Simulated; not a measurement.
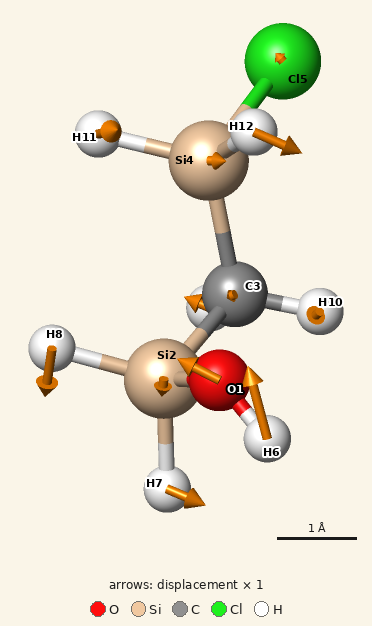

This is a relaxation of CH7ClOSi2 (coarse preliminary run). The starting structure is drawn; orange arrows show the displacements, at their true length. The two geometries are superimposed by the best rigid fit.

A ball-and-stick model, seen from a free direction.

The start comes from a force field.

Method: RKS PBE-D4/def2-SVP.

The input:
```yaml
crystal:
  periodic: [false, false, false]
  atoms:
    - {symbol: O, position_ang: [-0.342400, 2.017400, 0.995400]}
    - {symbol: Si, position_ang: [0.692200, 0.693700, 0.916200]}
    - {symbol: C, position_ang: [0.541000, -0.280600, -0.663700]}
    - {symbol: Si, position_ang: [-1.056100, -1.121700, -0.531900]}
    - {symbol: Cl, position_ang: [-1.279400, -2.267200, -2.243900]}
    - {symbol: H, position_ang: [0.053600, 2.856200, 0.716000]}
    - {symbol: H, position_ang: [2.094800, 1.218800, 0.966900]}
    - {symbol: H, position_ang: [0.492200, -0.156600, 2.103700]}
    - {symbol: H, position_ang: [1.344000, -0.966200, -0.797500]}
    - {symbol: H, position_ang: [0.590400, 0.367100, -1.550200]}
    - {symbol: H, position_ang: [-1.078900, -2.077800, 0.550300]}
    - {symbol: H, position_ang: [-2.233600, -0.228400, -0.522100]}
basis:
  gaussian: {orbitals: def2-SVP}
hamiltonian: {xc: pbe, dispersion: d4}
relax: {f_tol: 0.03, max_steps: 200}
```

Run as
```bash
dft run in.yaml --threads 4 --pin off --events-out ev --progress --plain --max-ram 10444MiB
```

### Describe the change and its energy.

After 18 accepted moves (19 points after the start) the energy has fallen by 35.1 kJ/mol. Largest force component: 1.4 eV/Å at the start, 0.025 eV/Å at the end. The line search rejected the trial step at point 9 of the run, counted from 0. The atom that moves furthest after the best rigid fit is H6 (0.98 Å). Largest moves by element: H 0.98 Å, O 0.61 Å, Si 0.27 Å, Cl 0.14 Å, C 0.14 Å. Among the contacts that change: C3–Si4 1.810 → 1.883 Å, Si4–H11 1.444 → 1.500 Å, C3–H9 1.064 → 1.112 Å, Si2–C3 1.862 → 1.892 Å. Among the angles between lasting bonds that change: Si2–C3–Si4 104.7° → 111.8°, O1–Si2–H8 109.4° → 104.7°, O1–Si2–H7 107.4° → 111.7°. Among other motions, groups turn about Si2–C3 by about 40°, O1–Si2 by about 25°. Cost: 32 s on 4 threads of Arm Neoverse V2, on a shared host.
